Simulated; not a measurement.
# Dielectric response of PbTe (001) films, part 2 of 5

How well do thin rocksalt PbTe (001) films screen a perpendicular field?

Plane-wave DFT, PBEsol, built-in PAW.

So far. Step 2 (Relaxing the film, 6 atoms, units 3): The gap is 0.81 eV.

**3. The relaxed film, single point, 6 atoms, units 3**

The film was relaxed beforehand; a single point on the relaxed positions gives its levels and potential.

The input, input.yaml:

```yaml
crystal:
  lattice:
    - [4.56790981, 0.0, 0.0]
    - [0.0, 4.56790981, 0.0]
    - [0.0, 0.0, 24.46]
  atoms:
    - { symbol: Pb, position: [0.5, 0.5, 0.3741966163] }
    - { symbol: Te, position: [0.0, 0.0, 0.3698297649] }
    - { symbol: Pb, position: [0.0, 0.0, 0.4999999717] }
    - { symbol: Te, position: [0.5, 0.5, 0.500000019] }
    - { symbol: Pb, position: [0.5, 0.5, 0.6258033805] }
    - { symbol: Te, position: [0.0, 0.0, 0.6301702476] }
kpoints:
  mp_grid: { grid: [8, 8, 1] }
hamiltonian:
  xc: pbesol
scf:
  occupations: { method: fermi_dirac, width: 0.03 }
  convergence: { dr2_threshold: 1.0e-09 }
efield:
  axis: 3
  dipole_correction: true
  ramp_position: 0.97
  ramp_width: 0.06
output:
  eigenvalues: true
  write_potential: true
  write_density: true
  volumetric_format: npy
```

Run with:

```
$ dft run input.yaml --threads 4 --pin off --max-ram 12288MiB --backend cpu --events-out ev --progress --plain --runs-dir out
```

Numbers of over 12 decimals in the logs are rounded to 6 here.

Output:

```text
[...]
Crystal: 6 atoms, lattice volume = 510.377 Å³
Basis set: ecut = 420 eV, 10001 PW (Γ)
Bands: 54, of which v1, the nominal top of the filled ones, is band 45 counted from 1 (44 counted from 0)
Symmetry: 8 space group operations
k-points: 15 of 64
[...]
SCF iter   1: F=—  HF=-55970.872434 eV  |F-HF|=—  |Δ(HF+E_count)|=         —  Δρ=1.30e-3  dr2=1.91e-2  ethr=1.77e-3  p=-0.000 e·Å  D=-1.45e-7 V/Å  ΔV_dip=0.00 eV  dr2_dipole=3.07e-7  V_vac-E_F(+/−)=4.36/4.36 eV  ⟨swp⟩=11.6  Hψ=4060  notcnv=0  defer=1
[...]
SCF iter  10: F=-55970.867817 eV  HF=-55970.867817 eV  |F-HF|=1.46e-11  |Δ(HF+E_count)|=   4.35e-9  Δρ=1.63e-7  dr2=1.47e-10  ethr=1.11e-12  p=0.000 e·Å  D=1.36e-8 V/Å  ΔV_dip=-0.00 eV  dr2_dipole=8.33e-13  V_vac-E_F(+/−)=4.17/4.17 eV  ⟨swp⟩=10.4  Hψ=2764  notcnv=0
SCF 1 converged in 10 iterations: F = -55970.867817 eV  dr2 = 1.47e-10
[...]
WARN: The output density's exchange-correlation potential varies sharply where the density is thin. Do not read a vacuum level from v_tot or v_xc, or from such a field of the output density. On a cell that repeats whose density bears no net charge and no dipole along the vacuum's axis use v_es (v_loc + v_h of the components); under efield.dipole_correction with no amplitude use v_es + v_field, which holds any externa [...]
SCF converged after 10 iterations
Free energy (F): -55970.867817 eV
[...]
Internal energy: -55970.867817 eV  (E = F + TS)
E sigma→0 (E₀):  -55970.867817 eV
Entropy (-TS):   -0.000000 eV (-0.000 meV/atom)
Fermi energy:    1.032959 eV
Dipole field:    D = -0.000001 V/Å  (p = -0.000002 e·Å, saw-weighted, corrected)
Work function:   Φ+ = 4.1744 eV   Φ− = 4.1743 eV
[...]
--- Band table (eV; the first three rows and the last of 15) ---
  k-point 0: bands = [... 41 lower, -0.8921, -0.8439, -0.8439, -0.1637, 2.6853, 3.1769, 3.9700, 4.7199, ... 5 higher]
  k-point 1: bands = [... 41 lower, -0.8674, -0.7306, -0.5420, -0.2575, 2.6939, 2.9682, 3.9600, 4.1206, ... 5 higher]
  k-point 2: bands = [... 41 lower, -0.6262, -0.4275, -0.4038, 0.0222, 2.4195, 2.7548, 2.7814, 3.0288, ... 5 higher]
  k-point 14: bands = [... 41 lower, -2.3705, -1.5938, -1.3110, 0.2817, 2.1753, 4.3158, 4.3518, 4.3518, ... 5 higher]
```

Run time: 13 s. Hardware: 4 threads of Arm Neoverse V1, shared host; peak memory 1.2 GiB; 50 s of CPU time.

In the SCF lines HF is the Harris–Foulkes energy and dr2 the Hartree energy of the density residual, in eV; the loop may stop once dr2 is under the threshold and the program's other checks hold. Hψ counts applications of the Hamiltonian.

Numbers from this step:

```
dipole along the normal : -2.13e-6 e·Å
```

Running mean over 3.23 Å of the planar mean; the ramp of the sawtooth is left out. Electron's electrostatic potential energy less the Fermi level against z:

```
z (Å)  electron's electrostatic potential energy less the Fermi level (eV)
    3                                                                 4.17
    4                                                                 4.17
    5                                                                 4.17
    6                                                                 4.04
    7                                                                 2.49
    8                                                               -0.729
    9                                                                -2.29
   10                                                                -2.69
   11                                                                -2.88
   12                                                                -2.59
   13                                                                -2.75
   14                                                                -2.84
   15                                                                -2.42
   16                                                                -1.89
   17                                                                 1.06
   18                                                                 3.72
   19                                                                 4.14
   20                                                                 4.17
   21                                                                 4.17
```

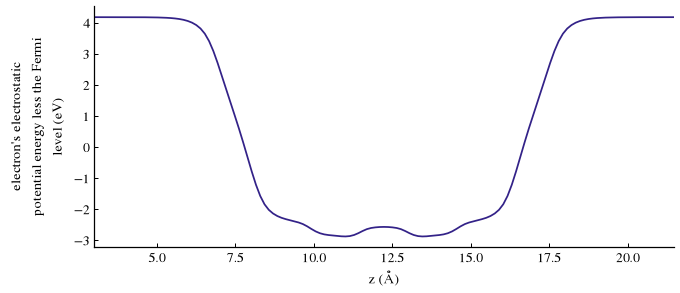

Electron's electrostatic potential energy less the Fermi level, plotted against z.

The gap is 0.81 eV.

**4. Atoms held, 6 atoms, units 3, field 0.1 V/Å**

A sawtooth potential applies the field, turning back in the middle of the vacuum. With the dipole correction the typed value is the field outside the slab. The induced dipole is small, so the SCF threshold is tight.

Changes to input.yaml since step 3:

```diff
@@ -18,3 +18,3 @@
   occupations: { method: fermi_dirac, width: 0.03 }
-  convergence: { dr2_threshold: 1.0e-09 }
+  convergence: { dr2_threshold: 1.0e-10 }
 efield:
@@ -22,6 +22,6 @@
   dipole_correction: true
-  ramp_position: 0.97
-  ramp_width: 0.06
+  ramp_position: 0.9605
+  ramp_width: 0.079
+  amplitude: 0.1
 output:
-  eigenvalues: true
   write_potential: true
```

Output:

```text
[...]
Crystal: 6 atoms, lattice volume = 510.377 Å³
Basis set: ecut = 420 eV, 10001 PW (Γ)
Bands: 54, of which v1, the nominal top of the filled ones, is band 45 counted from 1 (44 counted from 0)
Symmetry: 8 space group operations
k-points: 15 of 64
[...]
SCF iter  14: F=-55970.873112 eV  HF=-55970.873112 eV  |F-HF|=5.82e-11  |Δ(HF+E_count)|=  6.26e-10  Δρ=6.77e-8  dr2=2.40e-11  ethr=1.00e-12  p=0.106 e·Å  D=3.76e-2 V/Å  ΔV_dip=-0.92 eV  dr2_dipole=4.92e-12  V_vac-E_F(+/−)=4.77/3.51 eV  ⟨swp⟩=10.1  Hψ=2596  notcnv=0
SCF 1 converged in 14 iterations: F = -55970.873112 eV  dr2 = 2.40e-11
[...]
SCF converged after 14 iterations
Free energy (F): -55970.873112 eV
[...]
Internal energy: -55970.873112 eV  (E = F + TS)
E sigma→0 (E₀):  -55970.873112 eV
Entropy (-TS):   -0.000000 eV (-0.000 meV/atom)
Fermi energy:    1.032334 eV
Dipole field:    D = 0.037550 V/Å  (p = 0.105910 e·Å, saw-weighted, corrected)
Work function:   not extracted (applied field tilts the vacuum); planar V_es + V_field profile in the machine report
[...]
--- Band table (eV; the first three rows and the last of 15) ---
  k-point 0: bands = [... 41 lower, -0.8929, -0.8443, -0.8443, -0.1642, 2.6822, 3.1767, 3.9693, 4.6433, ... 5 higher]
  k-point 1: bands = [... 41 lower, -0.8682, -0.7309, -0.5424, -0.2579, 2.6906, 2.9684, 3.9592, 4.1199, ... 5 higher]
  k-point 2: bands = [... 41 lower, -0.6270, -0.4278, -0.4042, 0.0218, 2.4182, 2.7514, 2.7829, 3.0281, ... 5 higher]
  k-point 14: bands = [... 41 lower, -2.3709, -1.5944, -1.3118, 0.2812, 2.1745, 4.3150, 4.3508, 4.3508, ... 5 higher]
```

The job ended after 17 s (4 threads; peak memory 1.1 GiB).

Numbers from this step:

| Property | Result |
| --- | --- |
| dipole along the normal | 0.1059 e·Å |

The dipole is 0.106 e·Å, and the gap on the mesh 0.805 eV.

**5. Atoms held, 6 atoms, units 3, field -0.1 V/Å**

Changes to input.yaml since step 4:

```diff
@@ -24,3 +24,3 @@
   ramp_width: 0.079
-  amplitude: 0.1
+  amplitude: -0.1
 output:
```

Output:

```text
[...]
Crystal: 6 atoms, lattice volume = 510.377 Å³
Basis set: ecut = 420 eV, 10001 PW (Γ)
Bands: 54, of which v1, the nominal top of the filled ones, is band 45 counted from 1 (44 counted from 0)
Symmetry: 8 space group operations
k-points: 15 of 64
[...]
k-point 0: bands = [... 41 lower, -0.8929, -0.8443, -0.8443, -0.1642, 2.6822, 3.1767, 3.9693, 4.6433, ... 5 higher]
  k-point 1: bands = [... 41 lower, -0.8682, -0.7309, -0.5424, -0.2579, 2.6906, 2.9684, 3.9592, 4.1199, ... 5 higher]
  k-point 2: bands = [... 41 lower, -0.6270, -0.4278, -0.4042, 0.0218, 2.4182, 2.7514, 2.7829, 3.0281, ... 5 higher]
  k-point 14: bands = [... 41 lower, -2.3709, -1.5944, -1.3118, 0.2812, 2.1745, 4.3150, 4.3508, 4.3508, ... 5 higher]
[key lines of the parts left out:]
SCF converged after 15 iterations
Free energy (F): -55970.873113 eV
Fermi energy:    1.032334 eV
Dipole field:    D = -0.037550 V/Å  (p = -0.105910 e·Å, saw-weighted, corrected)
```

Run time: 17 s. Hardware: 4 threads; peak memory 1.1 GiB.

The dipole is -0.106 e·Å, and the gap on the mesh 0.805 eV.

**6. Response with the atoms held, 6 atoms, units 3**

This step: plane-wave DFT, PBEsol, built-in PAW; response to a field along the normal, atoms held.

The two fields give this film's response with the atoms held: the electronic part.

This step gave:

```yaml
equivalent_conductor_thickness_p_eps_0ae: 9.185 Å
distance_between_the_outer_atoms: 6.368 Å
thickness: 9.69 Å
```

Local field over the applied field, running mean. From the potentials at -0.1 and 0.1 V/Å; running mean over 3.23 Å, taken twice. The local field over applied field by z:

```
z (Å)  local field over applied field
    5                           0.954
    6                           0.839
    7                           0.638
    8                           0.391
    9                           0.188
   10                          0.0745
   11                          0.0382
   12                          0.0346
   13                          0.0355
   14                          0.0500
   15                           0.125
   16                           0.287
   17                           0.525
   18                           0.756
   19                           0.912
   20                           0.981
```

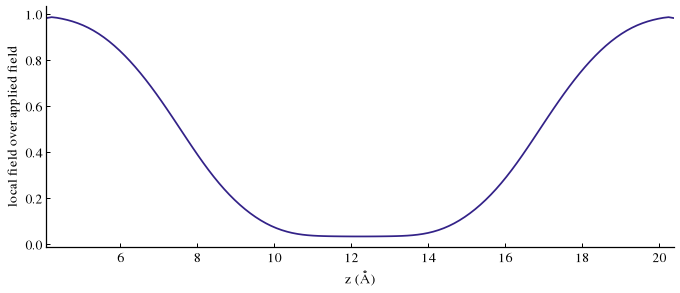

Local field over applied field, plotted against z.

The induced electron density oscillates, so the rows of the table below give means over windows of 2 Å about each position, cut where the curve ends. Its maxima inside the range that stand out by 2 % of the span (Å: e/Å³ per V/Å): 7.9: 0.00369, 9.6: 6.4e-5, 11.4: 5.5e-4, 14.0: 3.2e-4, 15.4: 2.8e-4. Its minima: 9.1: -2.8e-4, 10.5: -3.2e-4, 13.0: -5.5e-4, 14.8: -6.3e-5, 16.6: -0.00369.

Electrons, planar mean, per unit field. Table of induced electron density by z; means over each step:

```
z (Å)  induced electron density (e/Å³ per V/Å)
    6                                   5.3e-4
    8                                  0.00218
   10                                  -1.6e-4
   12                                   8.6e-5
   14                                   2.6e-5
   16                                 -0.00157
   18                                 -0.00108
   20                                  -4.1e-5
```

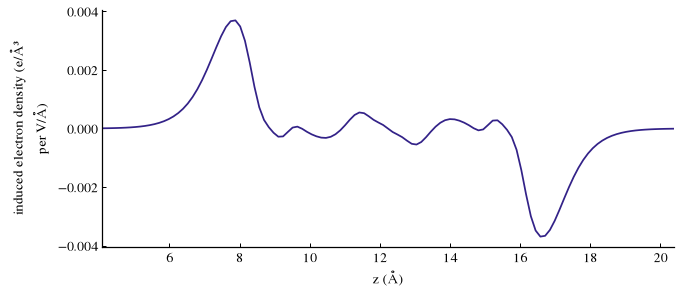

Induced electron density against z.

By hand: between -0.1 and 0.1 V/Å the dipole changes by 0.2118 e·Å, a slope of 1.059 e·Å²/V. A perfect conductor of thickness t has p = ε₀AEt, so t = 180.95 × 1.059 / 20.866 = 9.18 Å (e/ε₀ = 180.95 V·Å, A in Å²).

The induced dipole is that of a conductor 9.18 Å thick.

**7. Field on, atoms free, 6 atoms, field 0.05 V/Å**

This step: plane-wave DFT, PBEsol, built-in PAW.

Now the atoms may follow the field. A weak field makes forces of meV/Å to tens of meV/Å, so the force tolerance is set well below the usual one.

Changes to input.yaml since step 5:

```diff
@@ -22,5 +22,8 @@
   dipole_correction: true
-  ramp_position: 0.9605
-  ramp_width: 0.079
-  amplitude: -0.1
+  ramp_position: 0.97
+  ramp_width: 0.06
+  amplitude: 0.05
+relax:
+  f_tol: 0.0006
+  max_steps: 70
 output:
```

Output:

```text
[...]
Crystal: 6 atoms, lattice volume = 510.377 Å³
Basis set: ecut = 420 eV, 10001 PW (Γ), exchange–correlation on 64×64×360 points (8 copies of the dense FFT grid, shifted against one another)
Bands: 54, of which v1, the nominal top of the filled ones, is band 45 counted from 1 (44 counted from 0)
Symmetry: 8 space group operations
k-points: 15 of 64
[...]
SCF iter  14: F=-55970.869113 eV  HF=-55970.869113 eV  |F-HF|=2.91e-11  |Δ(HF+E_count)|=  2.84e-10  Δρ=6.18e-8  dr2=1.75e-11  ethr=1.00e-12  p=0.053 e·Å  D=1.88e-2 V/Å  ΔV_dip=-0.46 eV  dr2_dipole=3.01e-12  V_vac-E_F(+/−)=4.49/3.83 eV  ⟨swp⟩=6.2  Hψ=4335  notcnv=0
SCF 1 converged in 14 iterations: F = -55970.869113 eV  dr2 = 1.75e-11
[...]
relax step   1: F+E_penalty+E_count = -55970.86911267 eV  Δ(F+E_penalty+E_count) = +0.000e0 eV  max|allowed force component| = 1.413e-2 eV/Å  Δτ_max = 0.0000 Å  (14 SCF iters, accepted)
[...]
SCF iter   9: F=-55970.869173 eV  HF=-55970.869173 eV  |F-HF|=5.82e-11  |Δ(HF+E_count)|=  5.09e-11  Δρ=4.57e-8  dr2=1.74e-11  ethr=1.00e-12  p=0.056 e·Å  D=1.97e-2 V/Å  ΔV_dip=-0.48 eV  dr2_dipole=9.59e-14  V_vac-E_F(+/−)=4.47/3.84 eV  ⟨swp⟩=7.4  Hψ=4238  notcnv=0
SCF 2 converged in 9 iterations: F = -55970.869173 eV  dr2 = 1.74e-11
relax step   2: F+E_penalty+E_count = -55970.86917287 eV  Δ(F+E_penalty+E_count) = -6.020e-5 eV  max|allowed force component| = 6.796e-3 eV/Å  Δτ_max = 0.0036 Å  (9 SCF iters, accepted)
SCF iter   1: F=—  HF=-55970.869046 eV  |F-HF|=—  |Δ(HF+E_count)|=         —  Δρ=1.68e-5  dr2=1.45e-5  ethr=3.23e-7  p=0.056 e·Å  D=1.97e-2 V/Å  ΔV_dip=-0.48 eV  dr2_dipole=4.41e-6  V_vac-E_F(+/−)=4.47/3.84 eV  ⟨swp⟩=2.0  Hψ=1370  notcnv=0  defer=39
[...]
SCF iter   7: F=-55970.869178 eV  HF=-55970.869178 eV  |F-HF|=7.28e-12  |Δ(HF+E_count)|=  7.28e-11  Δρ=9.53e-8  dr2=8.97e-11  ethr=1.00e-12  p=0.056 e·Å  D=1.97e-2 V/Å  ΔV_dip=-0.48 eV  dr2_dipole=4.77e-12  V_vac-E_F(+/−)=4.47/3.84 eV  ⟨swp⟩=6.3  Hψ=4529  notcnv=0
SCF 3 converged in 7 iterations: F = -55970.869178 eV  dr2 = 8.97e-11
relax step   3: F+E_penalty+E_count = -55970.86917770 eV  Δ(F+E_penalty+E_count) = -4.833e-6 eV  max|allowed force component| = 3.654e-4 eV/Å  Δτ_max = 0.0015 Å  (7 SCF iters, accepted)
NSCF: frozen V_eff on 15 k-points
[...]
SCF converged after 7 iterations
Free energy (F): -55970.869178 eV
[...]
Internal energy: -55970.869178 eV  (E = F + TS)
E sigma→0 (E₀):  -55970.869178 eV
Entropy (-TS):   -0.000000 eV (-0.000 meV/atom)
Fermi energy:    1.032762 eV
Dipole field:    D = 0.019701 V/Å  (p = 0.055568 e·Å, saw-weighted, corrected)
Work function:   not extracted (applied field tilts the vacuum); planar V_es + V_field profile in the machine report
[...]
--- Forces (eV/Å), atoms counted from 1 ---
  atom   1  Pb     0.00000000     0.00000000     0.00003651
  atom   2  Te    -0.00000000     0.00000000     0.00005148
  atom   3  Pb    -0.00000000     0.00000000     0.00036530
  atom   4  Te    -0.00000000     0.00000000    -0.00033983
  atom   5  Pb     0.00000000     0.00000000    -0.00008606
  atom   6  Te    -0.00000000     0.00000000    -0.00002802
  max |Σ_I F_I| component: 6.31e-7 eV/Å
--- Band table (eV; the first three rows and the last of 15) ---
  k-point 0: bands = [... 41 lower, -0.8923, -0.8442, -0.8442, -0.1642, 2.6849, 3.1768, 3.9695, 4.7194, ... 5 higher]
  k-point 1: bands = [... 41 lower, -0.8677, -0.7308, -0.5421, -0.2579, 2.6935, 2.9681, 3.9594, 4.1201, ... 5 higher]
  k-point 2: bands = [... 41 lower, -0.6269, -0.4278, -0.4039, 0.0221, 2.4193, 2.7544, 2.7809, 3.0283, ... 5 higher]
  k-point 14: bands = [... 41 lower, -2.3708, -1.5944, -1.3113, 0.2814, 2.1752, 4.3154, 4.3510, 4.3510, ... 5 higher]
--- Relaxed structure (3 steps of the walk, 3 accepted, 0 SCFs on fresh bases) ---
  F+E_penalty+E_count = -55970.86917770 eV   max|allowed force component| = 3.654e-4 eV/Å
  atoms:
    - { symbol: Pb, position: [0.5, 0.5, 0.374342] }
    - { symbol: Te, position: [0, 0.0, 0.369656] }
    - { symbol: Pb, position: [0, 0.0, 0.499995] }
    - { symbol: Te, position: [0.5, 0.5, 0.500077] }
    - { symbol: Pb, position: [0.5, 0.5, 0.625931] }
    - { symbol: Te, position: [0, 0.0, 0.629998] }
```

Wall time 31 s (4 threads); peak memory 1.1 GiB.

No atom moved by 0.005 Å in the relaxation.

This step gave:

* dipole along the normal: 0.05557 e·Å

The relaxation took 3 steps and lowered the energy by 6.5e-5 eV; the largest force on the free atoms ends at 3.6e-4 eV/Å.

The dipole is 0.0556 e·Å, and the gap on the mesh 0.806 eV.

**8. Field on, atoms free, 6 atoms, field -0.05 V/Å**

The opposite sign, again from the field-free geometry; the difference of the two cancels what relaxes without a field.

Changes to input.yaml since step 7:

```diff
@@ -24,3 +24,3 @@
   ramp_width: 0.06
-  amplitude: 0.05
+  amplitude: -0.05
 relax:
```

Output:

```text
[...]
Crystal: 6 atoms, lattice volume = 510.377 Å³
Basis set: ecut = 420 eV, 10001 PW (Γ), exchange–correlation on 64×64×360 points (8 copies of the dense FFT grid, shifted against one another)
Bands: 54, of which v1, the nominal top of the filled ones, is band 45 counted from 1 (44 counted from 0)
Symmetry: 8 space group operations
k-points: 15 of 64
[...]
--- Relaxed structure (3 steps of the walk, 3 accepted, 0 SCFs on fresh bases) ---
  F+E_penalty+E_count = -55970.86917770 eV   max|allowed force component| = 3.649e-4 eV/Å
  atoms:
    - { symbol: Pb, position: [0.5, 0.5, 0.374069] }
    - { symbol: Te, position: [0, 0.0, 0.370002] }
    - { symbol: Pb, position: [0, 0.0, 0.500005] }
    - { symbol: Te, position: [0.5, 0.5, 0.499923] }
    - { symbol: Pb, position: [0.5, 0.5, 0.625658] }
    - { symbol: Te, position: [0, 0.0, 0.630344] }
[key lines of the parts left out:]
SCF converged after 7 iterations
Free energy (F): -55970.869178 eV
Fermi energy:    1.032762 eV
Dipole field:    D = -0.019701 V/Å  (p = -0.055567 e·Å, saw-weighted, corrected)
```

It took 31 s on 4 threads; peak memory 1.1 GiB; 2 min of CPU time.

No atom moved by 0.005 Å in the relaxation.

The relaxation took 3 steps and lowered the energy by 6.5e-5 eV; the largest force on the free atoms ends at 3.6e-4 eV/Å.

The dipole is -0.0556 e·Å, and the gap on the mesh 0.806 eV.

**9. Response with the atoms relaxed, 6 atoms, units 3**

This step: plane-wave DFT, PBEsol, built-in PAW; response to a field along the normal, atoms relaxed.

The two relaxed runs give the static response.

This step gave:

| Quantity | Value |
| --- | --- |
| equivalent conductor thickness p/(ε₀AE) | 9.638 Å |

Local field over the applied field, running mean. From the potentials at -0.05 and 0.05 V/Å; running mean over 3.23 Å, taken twice. Local field over applied field against z:

```
z (Å)  local field over applied field
    5                           0.940
    6                           0.853
    7                           0.613
    8                           0.367
    9                          0.0853
   10                          0.0298
   11                         0.00239
   12                          0.0458
   13                         -0.0116
   14                          0.0101
   15                          0.0529
   16                           0.254
   17                           0.494
   18                           0.745
   19                           0.918
   20                           0.977
```

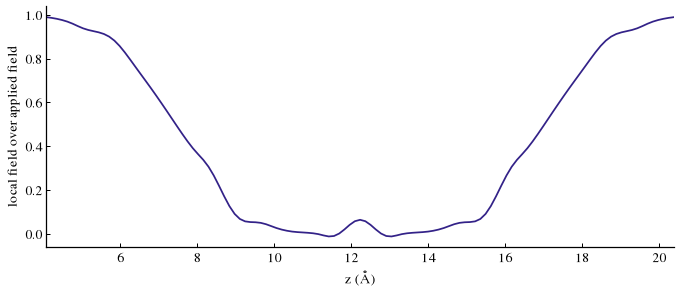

Local field over applied field against z.

The induced dipole is that of a conductor 9.64 Å thick.

(Part 2 of 5 ends here.)

[Logs are printed without paths, hosts, clocks, repeated set-up lines and the standing remarks that a program may print on its own settings, such as how far it seeks lower states.]

[Hosts, paths, dates, database ids (printed as entryN), source tags and the programs' standing remarks are cut or masked in the printed files.]

[Maps of the electrostatic potential energy from the program leave out the sawtooth potential of an applied field or a dipole correction, so their vacuum need not be flat; planar profiles and work functions include it.]
